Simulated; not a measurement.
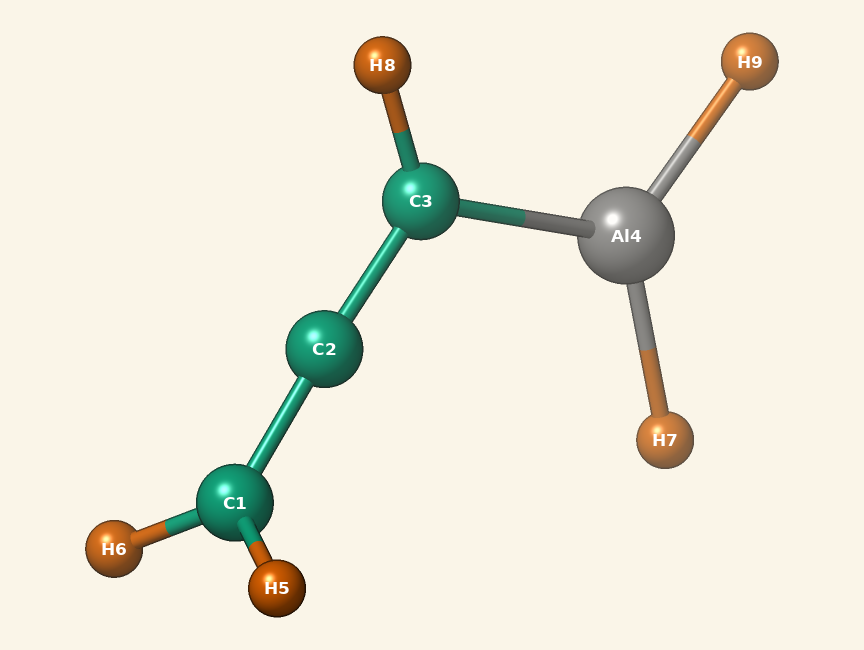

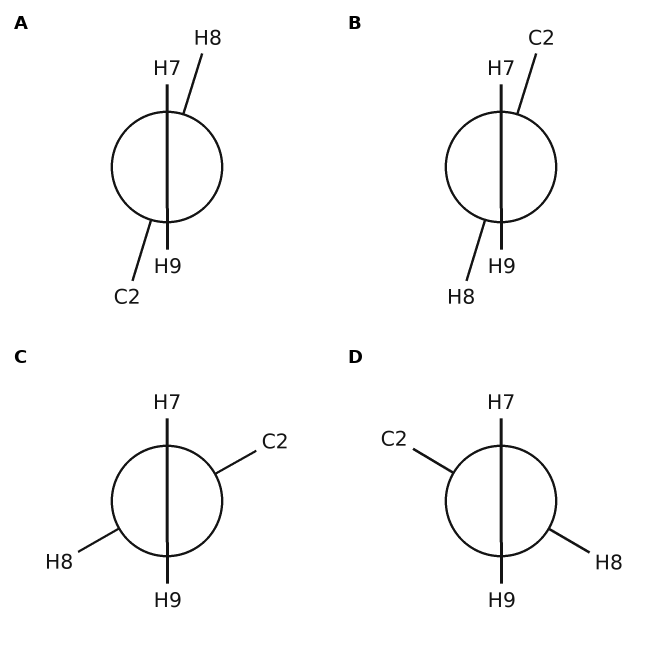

Distant atoms are faded towards the background colour. Bonds that would overlap in a projection are set slightly apart. Computed geometry: PBE-D4/def2-SVP optimisation. No frequency run is at hand to confirm it as a minimum.

**Which Newman projection shows the view along Al4–C3, with Al4 in front?**

B. The torsion angle H7–Al4–C3–C2 is 1°, synperiplanar (eclipsed).

Run time: a run of the calculation behind this (9 atoms in its input) needed 20 s of wall time on 2 threads of Intel Xeon Platinum 8488C. The host was shared, and the program was a development build.
